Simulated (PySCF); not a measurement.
```yaml
atoms:
  - { symbol: F, position_ang: [3.1877, -0.6283, 0.5926] }
  - { symbol: C, position_ang: [2.1297, -0.2655, -0.1272] }
  - { symbol: F, position_ang: [2.3771, 0.9618, -0.5900] }
  - { symbol: F, position_ang: [2.0846, -1.0750, -1.1877] }
  - { symbol: O, position_ang: [1.0535, -0.3409, 0.6539] }
  - { symbol: C, position_ang: [-0.1618, -0.0059, 0.1002] }
  - { symbol: C, position_ang: [-1.3489, -0.0666, 0.8644] }
  - { symbol: C, position_ang: [-2.3942, 0.3152, 0.0775] }
  - { symbol: S, position_ang: [-1.8295, 0.7041, -1.4924] }
  - { symbol: N, position_ang: [-0.2763, 0.3797, -1.1388] }
  - { symbol: H, position_ang: [-1.3887, -0.3670, 1.8923] }
  - { symbol: H, position_ang: [-3.4321, 0.3878, 0.3292] }
```

Geometry: GFN2-xTB, NEB image 0 of 0 to 8.

Level of theory: PBE0/pcSseg-1, SCF density, gas phase, non-relativistic in PySCF 2.14.0.

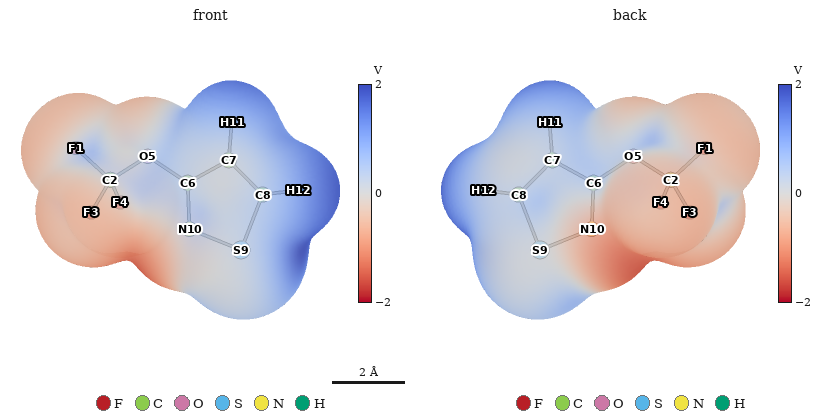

C$_{4}$H$_{2}$F$_{3}$NOS (SMILES FC(F)(F)Oc1ccsn1). The electrostatic potential painted on the density surface at 0.002 e/bohr³, seen from the front and from behind; red is negative and blue positive.

> Which sites attract a positive test charge, and which a negative one?

A positive charge is drawn to the negative regions and a negative charge to the positive ones. The most negative region (about −1.5 V, or −35 kcal/mol for a unit charge) lies over N10, the most positive (about +1.9 V, or +44 kcal/mol for a unit charge) over C8 and S9. N10 is a likely acceptor of a hydrogen bond.

> How polar is the molecule by this calculation?

Its dipole moment is 4.11 D.

The PBE0/pcSseg-1 NMR shielding run behind this (12 atoms in its input) took 22 s of wall time on one thread of AMD EPYC 9R14, with a peak memory of 0.83 GiB. The host was shared with other jobs.
